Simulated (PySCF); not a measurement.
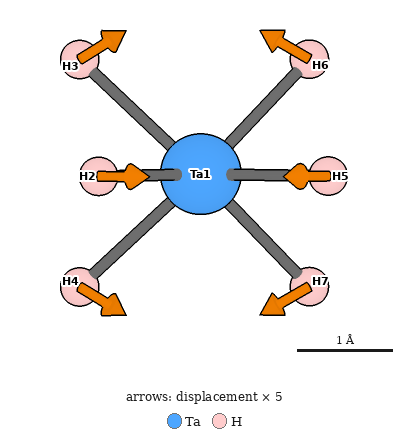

A relaxation of TaH$_{6}$ (charge −1). The starting structure is drawn; orange arrows show the displacements, 5 times their true length. The two geometries are superimposed by the best rigid fit.

A ball-and-stick model, seen at a tilt.

Computed with RKS r2SCAN, Ta def2-SVP with ECP60, H def2-SVP; non-relativistic Hamiltonian with scalar-relativistic core potentials; density fitting (PySCF). (symmetry kept (D3h))

> Which element moves most?

Hydrogen: up to 0.13 Å, against 0.00 Å for tantalum.

> What did the optimiser do to the structure, and how much energy did it gain?

The largest moves after the best rigid fit, 0.13 Å, are those of H2, H3, H4, H5, H6 and H7. Ta stays in place. Among the contacts that change: Ta1–H2 1.840 → 1.829 Å. Among the angles between lasting bonds that change: H2–Ta1–H5 82.6° → 74.8°, H2–Ta1–H3 81.2° → 87.0°, H2–Ta1–H6 135.9° → 133.2°. The energy falls by 13.5 kJ/mol in 4 geometry steps. The largest force component goes from 0.34 to 0.0058 eV/Å.

Limits of the set-up: the basis has no diffuse functions, which an anion needs.

The PySCF run behind this (7 atoms in its input) took 7.2 s on 2 threads of Arm Neoverse V1. The host was shared with other jobs, which can slow a run.
